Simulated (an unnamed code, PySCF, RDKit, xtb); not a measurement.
**Solving CH4AlBCl+, step by step**

Given the formula CH4AlBCl+ (charge +1) and nothing else, which arrangement of the atoms is the most stable in the gas at 298.15 K, and what are its properties?

The funnel: GFN2-xTB relaxations, single points with a density functional, relaxations at r2SCAN-D4/def2-SVP, harmonic vibrations, and a last energy at a higher level. All values are calculated.

12 further runs of the same task are left out: 12 set aside as unsound or not needed.

### Step 1. Possible bonding patterns

A program enumerates the bonding patterns with one Lewis structure each (two rings at most, one unusual centre or charged pair), with their diastereomers. O–O, O–halogen and N–halogen bonds and N–N–N chains are not drawn. That gives 33 candidates.

c036 [AlH+][BH]CCl; c037 C[B]([AlH+])Cl; c048 C[B+][AlH][Cl]; c090 [CH2+][Al+][BH2-]Cl; c217 [CH2+][B@H-]([AlH+])Cl; c267 [BH+][AlH][CH2]Cl; c273 [AlH+][CH2]BCl; c311 [AlH2][B+]CCl; c339 [BH+][Al]([CH3])[Cl]; c369 B[CH+][AlH][Cl]; c379 [CH2+][B]([AlH2])Cl; c461 [BH3-][Al+][CH+]Cl; c500 [CH2+][BH][AlH][Cl]; c503 [CH2+][AlH][BH]Cl; c508 B[CH2][Al+][Cl]; c567 C[BH][Al+][Cl]; c597 [AlH+][BH2-][CH+]Cl; c601 [BH2][AlH][CH+]Cl; c648 [BH2][Al]([CH2+])[Cl]; c698 [CH3][Al+][BH]Cl; c699 [BH2][Al+][CH2]Cl; c717 B[C+]([AlH2])Cl; c722 [AlH2][BH][CH+]Cl; c806 [BH3-][CH+][Al+][Cl]; c823 [AlH+][CH+][BH2-]Cl; c830 [CH3][AlH][B+]Cl; c877 [AlH2][CH+]BCl; c909 [AlH2][CH2][B+]Cl; c933 B[C@H]([AlH+])Cl; c955 [BH3-][C+]([AlH+])Cl; c967 [BH+][CH2][AlH][Cl]; c971 [CH2+][BH2-][Al+][Cl]; c985 [BH+][C@H]([AlH2])Cl.

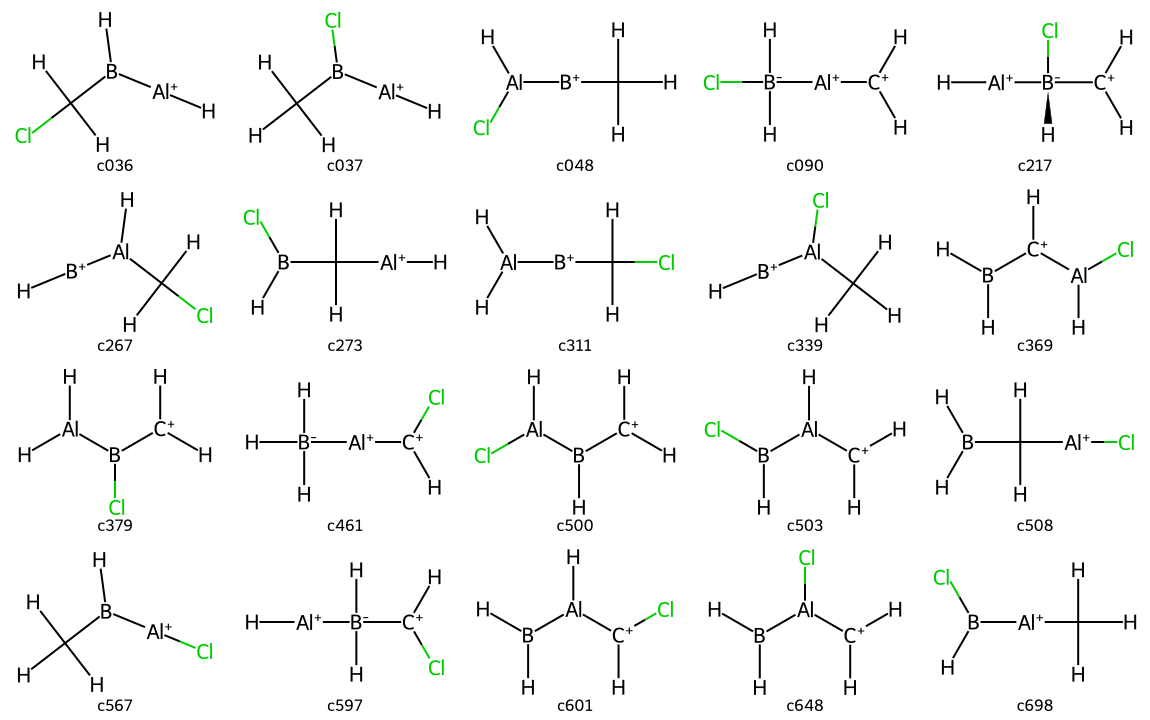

Structural formulas of the candidates (the first 20).

Candidates are built by distance geometry, with a force field where one applies, in up to four conformers (letters a to d). 10 starts with atoms placed at random are added, to find patterns that the rules miss.

### Step 2. First filter: tight binding

All 65 starts are relaxed the same way. One of them, c717a (enumerated, embedded by distance geometry and UFF), in full:

start.xyz reads:

```xyz
8
c717a
C     -0.876508     0.968329    -2.236989
Al     1.070092     1.236124    -2.004591
B     -1.745846     0.385728    -1.098651
Cl    -1.666208     1.489123    -3.758774
H     -2.918494     0.251290    -1.246687
H     -1.199378     0.040272    -0.087811
H      1.786727     0.728484    -0.693478
H      1.917706     1.835556    -3.261723
```

The run is started by

```
$ xtb start.xyz --gfn 2 --opt --chrg 1
```

What it wrote (excerpt; [...] marks lines left out):

```text
* xtb version 6.7.1
[...]
          :  # basis functions                  32          :
[...]
          :  # electrons                        20          :
[...]
          :  Hamiltonian                  GFN2-xTB          :
[...]
          :  net charge                          1          :
          :  unpaired electrons                  0          :
[...]
   *** convergence criteria satisfied after 26 iterations ***
[...]
   *** GEOMETRY OPTIMIZATION CONVERGED AFTER 46 ITERATIONS ***
[...]
   *** convergence criteria satisfied after 3 iterations ***
[...]
         ::                     SUMMARY                     ::
         :::::::::::::::::::::::::::::::::::::::::::::::::::::
         :: total energy             -10.518452946954 Eh    ::
         :: gradient norm              0.000921878745 Eh/a0 ::
         :: HOMO-LUMO gap              1.286495608767 eV    ::
         ::.................................................::
         :: SCC energy               -10.610435611246 Eh    ::
         :: -> isotropic ES            0.136861383835 Eh    ::
         :: -> anisotropic ES         -0.006431193497 Eh    ::
         :: -> anisotropic XC         -0.003732346577 Eh    ::
         :: -> dispersion             -0.003717858229 Eh    ::
         :: repulsion energy           0.091982664293 Eh    ::
         :: add. restraining           0.000000000000 Eh    ::
         :: total charge               1.000000000000 e     ::
         :::::::::::::::::::::::::::::::::::::::::::::::::::::
[...]
        10        2.0000           -0.5844832             -15.9046 (HOMO)
        11                         -0.5372054             -14.6181 (LUMO)
[...]
          | TOTAL ENERGY              -10.518452946954 Eh   |
          | GRADIENT NORM               0.000921878745 Eh/α |
          | HOMO-LUMO GAP               1.286495608767 eV   |
           -------------------------------------------------
[...]
```

### Step 3. What the search left

65 of the 65 relaxations converged; 21 ended on a minimum already found. 44 distinct structures remain, the lowest 22 here:

| label | start | SMILES after | spin | energy (kcal/mol) | note |
| --- | --- | --- | --- | --- | --- |
| c971a | drawn | [Cl][Al]1[BH2][CH2]1 ‡ | singlet | 0.0 | bonds changed |
| c339b | drawn | C[BH][Al+][Cl] | singlet | 0.4 | bonds changed |
| c567a | drawn | C[BH][Al+][Cl] | singlet | 0.7 |  |
| c273a | drawn | [BH]1[CH2][AlH][Cl]1 ‡ | singlet | 11.3 | bonds changed |
| c500a | drawn | [BH+][CH2][AlH][Cl] | singlet | 13.4 | bonds changed |
| c369b | drawn and random | [BH+][CH2][AlH][Cl] | singlet | 13.6 | bonds changed |
| c967a | drawn | [BH+][CH2][AlH][Cl] | singlet | 13.7 |  |
| c307 | random | [CH2][B][Cl][AlH2] ‡ | singlet | 29.0 |  |
| c909b | drawn | [AlH2][CH2][B+]Cl | singlet | 30.0 |  |
| c379a | drawn | [AlH2][CH2][B+]Cl | singlet | 30.2 | bonds changed |
| c048b | drawn | C[B+][AlH][Cl] | singlet | 31.3 |  |
| c339a | drawn | [CH3][Al]1[BH][Cl]1 ‡ | singlet | 32.2 | bonds changed |
| c698a | drawn | [CH3][Al+][BH]Cl | singlet | 33.0 |  |
| c037a | drawn | [CH3][B]1[AlH][Cl]1 ‡ | singlet | 36.2 | bonds changed |
| c806a | drawn | [BH3-][CH+][Al+][Cl] | singlet | 40.8 |  |
| c378 | random | [BH2][CH2][Cl][Al] ‡ | singlet | 44.1 |  |
| c597c | drawn | [H]1[BH]2[CH][Cl][AlH]12 ‡ | singlet | 45.1 | bonds changed |
| c267b | drawn | [BH]1[CH2][Cl][AlH]1 ‡ | singlet | 48.2 | bonds changed |
| c722b | drawn | [H]1[BH][CH][Cl][AlH]1 ‡ | singlet | 48.3 | bonds changed |
| c830b | drawn | [CH3][AlH][B+]Cl | singlet | 48.3 |  |
| c601a | drawn | [BH2][Al]1[CH2][Cl]1 ‡ | singlet | 54.1 | bonds changed |
| c601b | drawn | [BH2][Al]1[CH2][Cl]1 ‡ | singlet | 54.2 | bonds changed |

‡ marks the bonded skeleton alone, with all bonds drawn single: no Lewis structure was assigned that passes a check against the bond lengths.

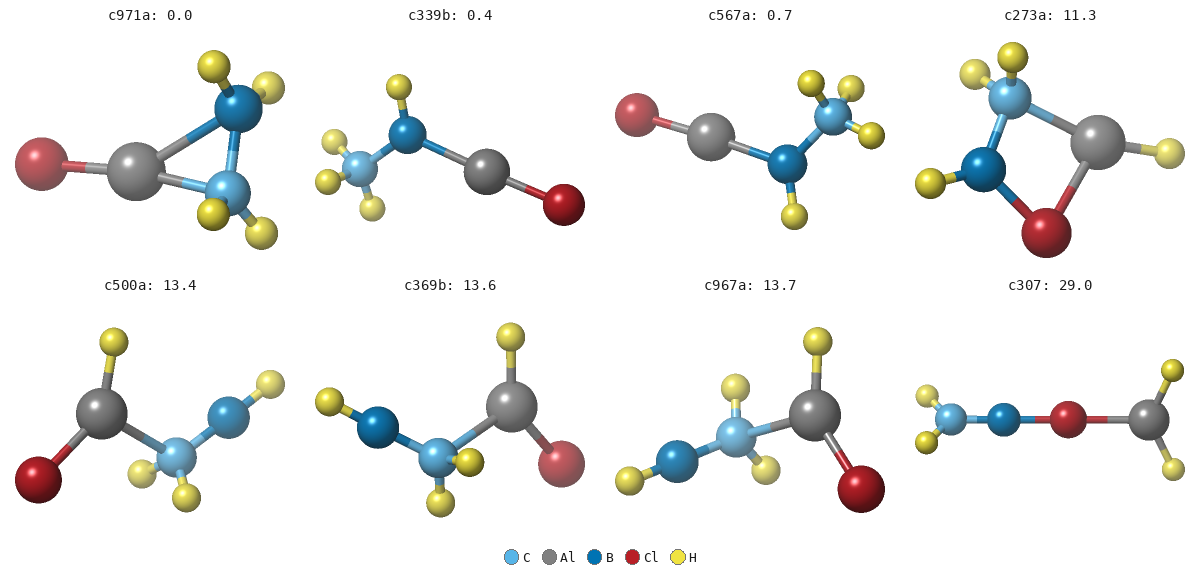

The 8 lowest minima that did not fall apart, with their GFN2-xTB energies in kcal/mol.

### Step 4. Screening with a density functional

A choice of the minima (the low ones first, few conformers of a pattern, up to a cap) and the lowest that fell apart get a single point at r2SCAN-D4/def2-SVP on the tight-binding geometry, and one at HF/STO-3G for comparison. The lowest singlets are also tried as triplets at the same geometry (label ending in t). Within 30 kcal/mol but not screened, among others: c967a. The first, c971a:

input.yaml reads:

```yaml
crystal:
  periodic: [false, false, false]
  atoms:
    - symbol: C
      position_ang: [-0.883559, 1.432371, -1.164073]
    - symbol: Al
      position_ang: [0.223201, 1.410113, -2.815689]
    - symbol: B
      position_ang: [-0.715103, -0.105534, -1.340217]
    - symbol: Cl
      position_ang: [1.317592, 1.650264, -4.452196]
    - symbol: H
      position_ang: [-1.846144, 1.912098, -1.373016]
    - symbol: H
      position_ang: [-0.347072, 1.959708, -0.367470]
    - symbol: H
      position_ang: [0.210875, -0.648941, -0.858122]
    - symbol: H
      position_ang: [-1.484395, -0.704932, -1.998623]
basis:
  gaussian: {orbitals: def2-SVP}
output: {orbitals: {seedname: orbitals}}
scf: {lower_state_search: "off"}
total_charge: 1
hamiltonian: {xc: r2scan, dispersion: d4}
```

The run is started by

```
$ dft run input.yaml --threads 2 --pin off --max-ram 4350MiB --events-out events.jsonl --progress --plain --runs-dir runs
```

What it wrote (excerpt; [...] marks lines left out):

```text
Warning: RAYON_NUM_THREADS=2 ignored (pool sized by the plan → 2); use --threads N
Functional definition: r2SCAN
  name "r2SCAN"
[...]
932 factors; their error is unknown
[...]
mean field -20881.09851838 eV, -767.3662168335 hartree, gradient 2.0e-6 eV, S^2 0.000000; 0 other end points of the search recorded, 0 dependent functions left out
reference -20881.09852896 eV, -767.3662172225 hartree; 22, 22 occupied and 62, 62 virtual orbitals, 932 factors
Total energy: -20881.12945550 eV, -767.3673537517 hartree
Checks for a lower state left out: stability, starts, cluster_reference, orbital_swaps, neighbouring_geometries, increment
```

It took 1.9 s on 2 threads of Intel Xeon Platinum 8259CL at 2.50GHz (Skylake/Cascade Lake), shared host.

Relative energies in kcal/mol, each column from its lowest structure that stays in one piece:

```csv
label,SMILES,spin,GFN2-xTB,HF/STO-3G,r2SCAN-D4/def2-SVP
c339b,C[BH][Al+][Cl],singlet,0.4,0.0,0.0
c567a,C[BH][Al+][Cl],singlet,0.7,0.5,0.7
c273a,[BH]1[CH2][AlH][Cl]1 ‡,singlet,11.3,9.5,2.8
c971a,[Cl][Al]1[BH2][CH2]1 ‡,singlet,0.0,14.6,5.5
c369b,[BH+][CH2][AlH][Cl],singlet,13.6,35.9,12.2
c500a,[BH+][CH2][AlH][Cl],singlet,13.4,35.8,12.3
c909b,[AlH2][CH2][B+]Cl,singlet,30.0,62.5,18.6
c773,[AlH].[CH3][B][Cl] ‡,singlet,78.4,149.6,60.6
c339bt,C[BH][Al+][Cl],triplet,–,–,69.4
c307,[CH2][B][Cl][AlH2] ‡,singlet,29.0,104.0,85.3
c273at,[BH]1[CH2][AlH][Cl]1 ‡,triplet,–,–,104.1
```

‡ marks the bonded skeleton alone, with all bonds drawn single: no Lewis structure was assigned that passes a check against the bond lengths.

Measured from c339b, GFN2-xTB misplaces c307 by 57 kcal/mol against r2SCAN-D4/def2-SVP, so minima dropped on its energies alone could hide the lowest isomer.

### Step 5. Relaxing the best candidates

6 candidates are relaxed at r2SCAN-D4/def2-SVP (chosen among the lowest in one piece). The first, c339b:

input.yaml reads:

```yaml
crystal:
  periodic: [false, false, false]
  atoms:
    - {symbol: C, position_ang: [-2.142098, 1.790000, -0.113818]}
    - {symbol: Al, position_ang: [-0.747939, -0.096605, -2.254585]}
    - {symbol: B, position_ang: [-2.142839, 0.409952, -0.811775]}
    - {symbol: Cl, position_ang: [0.574910, -0.640039, -3.632843]}
    - {symbol: H, position_ang: [-2.978153, -0.380719, -0.556869]}
    - {symbol: H, position_ang: [-2.945704, 2.369353, -0.592309]}
    - {symbol: H, position_ang: [-1.242648, 2.398529, -0.185441]}
    - {symbol: H, position_ang: [-2.457183, 1.745920, 0.930273]}
basis:
  gaussian: {orbitals: def2-SVP}
relax: {f_tol: 0.003}
total_charge: 1
hamiltonian: {xc: r2scan, dispersion: d4}
scf: {lower_state_search: off}
```

The run is started by

```
$ dft run input.yaml --threads 2 --pin off --max-ram 4350MiB --events-out events.jsonl --progress --plain --runs-dir runs
```

What it wrote (excerpt; [...] marks lines left out):

```text
Warning: RAYON_NUM_THREADS=2 ignored (pool sized by the plan → 2); use --threads N
[...]
Functional definition: r2SCAN
  name "r2SCAN"
[...]
932 factors; their error is unknown
[...]
mean field -20881.33676721 eV, -767.3749723164 hartree, gradient 1.3e-6 eV, S^2 0.000000; 0 other end points of the search recorded, 0 dependent functions left out
[...]
reference -20881.33677775 eV, -767.3749727038 hartree; 22, 22 occupied and 62, 62 virtual orbitals, 932 factors
[...]
Atom 4 at    -2.971675    -0.401455    -0.610043 Å, force    -0.000205    -0.000807     0.000079 eV/Å
Atom 5 at    -2.984134     2.351922    -0.581326 Å, force     0.000099     0.000203    -0.000896 eV/Å
Atom 6 at    -1.257206     2.474138    -0.144685 Å, force     0.000065     0.000024    -0.000173 eV/Å
Atom 7 at    -2.483250     1.737887     0.970436 Å, force     0.000148    -0.000195    -0.000407 eV/Å
Dipole moment:    -0.523365     0.254234     0.514219 e Å
Checks for a lower state left out: stability, starts, cluster_reference, orbital_swaps, neighbouring_geometries, increment
```

It took 18 s on 2 threads of Intel Xeon Platinum 8259CL at 2.50GHz (Skylake/Cascade Lake), shared host.

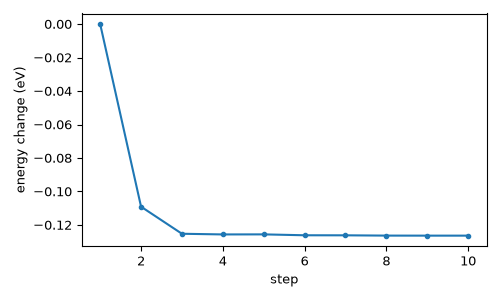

Energy along the run, all evaluated steps.

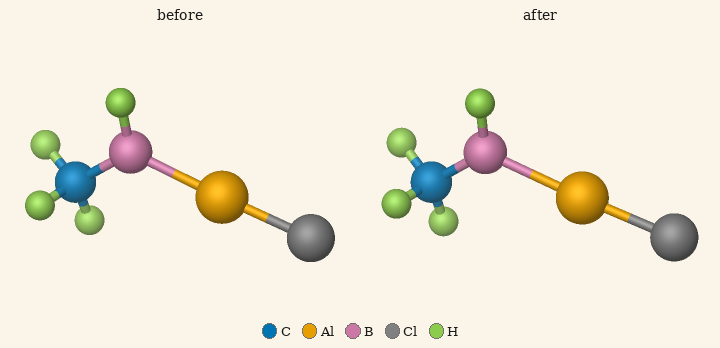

Before and after, at one scale.

After the run. Bond lengths: C1–B3 1.525 Å, Al2–B3 2.177 Å, Al2–Cl4 2.041 Å, B3–H5 1.205 Å, C1–H6 1.118 Å, C1–H7 1.097 Å, C1–H8 1.105 Å. Angles: C1–B3–Al2 123.4°, B3–Al2–Cl4 177.8°, C1–B3–H5 126.0°, Al2–B3–H5 110.5°, B3–C1–H6 102.0°, B3–C1–H7 120.4°, B3–C1–H8 110.9°, H6–C1–H7 107.5°, H6–C1–H8 103.2°, H7–C1–H8 110.9°.

### Step 6. The relaxed candidates

```csv
label,spin,r2SCAN-D4/def2-SVP (kcal/mol),"r2SCAN-D4/def2-SVP, relaxed (kcal/mol)",time,note
c273a,singlet,2.8,0.0,34 s,
c500a,singlet,12.3,0.0,89 s,same minimum as c273a
c369b,singlet,12.2,0.0,71 s,same minimum as c273a
c339b,singlet,0.0,3.5,18 s,
c567a,singlet,0.7,3.5,31 s,same minimum as c339b
c971a,singlet,5.5,4.8,22 s,rearranged to B[CH2][Al+][Cl]
```

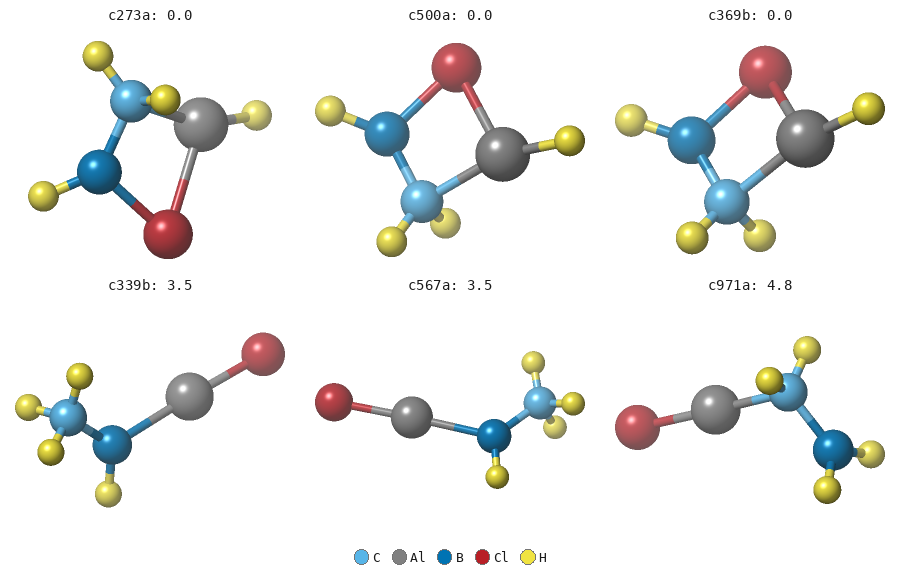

The relaxed structures, with energies at r2SCAN-D4/def2-SVP in kcal/mol.

### Step 7. Harmonic analysis of the finalists

The lowest few in one piece go on as finalists. Harmonic vibrations at r2SCAN-D4/def2-SVP test each finalist and give the zero-point energy and the thermal terms. The first, c273a:

input.yaml reads:

```yaml
crystal:
  periodic: [false, false, false]
  atoms:
    - {symbol: C, position_ang: [0.288940, 0.212092, -0.248650]}
    - {symbol: Al, position_ang: [-0.313757, 1.688664, -1.355791]}
    - {symbol: B, position_ang: [0.877805, -0.518019, -1.450200]}
    - {symbol: Cl, position_ang: [1.303019, 0.774200, -2.773728]}
    - {symbol: H, position_ang: [-1.141873, 2.922279, -1.818230]}
    - {symbol: H, position_ang: [-0.284387, -0.359026, 0.493868]}
    - {symbol: H, position_ang: [1.117536, 0.749018, 0.271631]}
    - {symbol: H, position_ang: [0.995965, -1.645533, -1.821611]}
basis:
  gaussian: {orbitals: def2-SVP}
total_charge: 1
hamiltonian: {xc: r2scan, dispersion: d4}
scf: {lower_state_search: "off"}
phonons: {}
```

The run is started by

```
$ dft run input.yaml --threads 2 --pin off --max-ram 4350MiB --events-out events.jsonl --progress --plain --runs-dir runs
```

What it wrote (excerpt; [...] marks lines left out):

```text
Warning: RAYON_NUM_THREADS=2 ignored (pool sized by the plan → 2); use --threads N
Functional definition: r2SCAN
  name "r2SCAN"
[...]
932 factors; their error is unknown
[...]
mean field -20881.61474376 eV, -767.3851877663 hartree, gradient 6.0e-6 eV, S^2 0.000000; 0 other end points of the search recorded, 0 dependent functions left out
[...]
reference -20881.61475482 eV, -767.3851881729 hartree; 22, 22 occupied and 62, 62 virtual orbitals, 932 factors
[...]
Atom 6 at     1.117536     0.749018     0.271631 Å, force     0.000665     0.000513     0.000015 eV/Å
Atom 7 at     0.995965    -1.645533    -1.821611 Å, force     0.000051     0.000859    -0.000267 eV/Å
Dipole moment:    -0.333195     0.184471     0.432237 e Å
Vibrations: 160.08 269.66 367.05 381.62 470.71 547.52 589.14 669.91 722.53 882.96 903.08 1030.79 1125.18 1340.14 2069.67 2758.17 2980.00 3172.57 cm⁻¹, zero-point energy 1.267166 eV
Checks for a lower state left out: stability, starts, cluster_reference, orbital_swaps, neighbouring_geometries, increment
```

Run time: 73 s. Hardware: 2 threads of Intel Xeon Platinum 8259CL at 2.50GHz (Skylake/Cascade Lake), shared host.

### Step 8. Thermal terms of the finalists

At 298.15 K and 1 atm, ideal gas, rigid rotor and harmonic oscillator:

```csv
label,SMILES,spin,point group,lowest mode (cm⁻¹),zero-point (kcal/mol),G − E (kcal/mol)
c273a,[BH]1[CH2][AlH][Cl]1 ‡,singlet,C1,160,29.2,10.8
c339b,C[BH][Al+][Cl],singlet,C1,66,31.0,11.1
c971a,B[CH2][Al+][Cl],singlet,Cs,84,30.3,11.1
```

Chiral structures get −RT ln 2 for their mirror image.

‡ marks the bonded skeleton alone, with all bonds drawn single: no Lewis structure was assigned that passes a check against the bond lengths.

### Step 9. Energies at the top level

Each finalist gets a single point at CCSD(T)/def2-TZVP.

c273a, CCSD(T)/def2-TZVP:

input.yaml, as its differences from that of step 7:

```diff
@@ -12,6 +12,7 @@
 basis:
-  gaussian: {orbitals: def2-SVP}
+  gaussian:
+    orbitals: def2-TZVP
 total_charge: 1
-hamiltonian: {xc: r2scan, dispersion: d4}
-scf: {lower_state_search: "off"}
-phonons: {}
+correlation:
+  method: ccsd_t
+  frozen_orbitals: {C: 1, H: 0, Cl: 5, Al: 5, B: 1}
```

The run is started by

```
$ dft run input.yaml --threads 2 --pin off --max-ram 4350MiB --events-out events.jsonl --progress --plain --runs-dir runs
```

What it wrote (excerpt; [...] marks lines left out):

```text
Warning: RAYON_NUM_THREADS=2 ignored (pool sized by the plan → 2); use --threads N
Functional definition: HF
  name "HF"
[...]
1032 factors; integrals over basis functions are off by at most 1.1e-3 eV
[...]
mean field -20847.44374218 eV, -766.1294266202 hartree, gradient 3.1e-6 eV, S^2 0.000000; 0 other end points of the search recorded, 0 dependent functions left out
12 core orbitals not correlated: weight in the atoms' cores, before any rotation towards them, 1.000 or more for the frozen orbitals, at most 0.000 for the correlated occupied ones
reference -20847.44374218 eV, -766.1294266202 hartree; 10, 10 occupied and 138, 138 virtual orbitals, 1032 factors
second order -13.65778300 eV of doubles, -0.00000000 eV of singles
cycle   1  -14.46395689 eV  change   -8.1e-1 eV  update   8.3e-2
[...]
cycle  10  -14.90358607 eV  change    1.5e-5 eV  update   1.1e-5
perturbative correction -0.64127012 eV, -0.0235662424 hartree
Total energy: -20862.98859838 eV, -766.7006895487 hartree
```

Run time: 18 s. Hardware: 2 threads of Intel Xeon Platinum 8259CL at 2.50GHz (Skylake/Cascade Lake), shared host; peak memory 1.1 GiB.

[end of part 1 of 2]
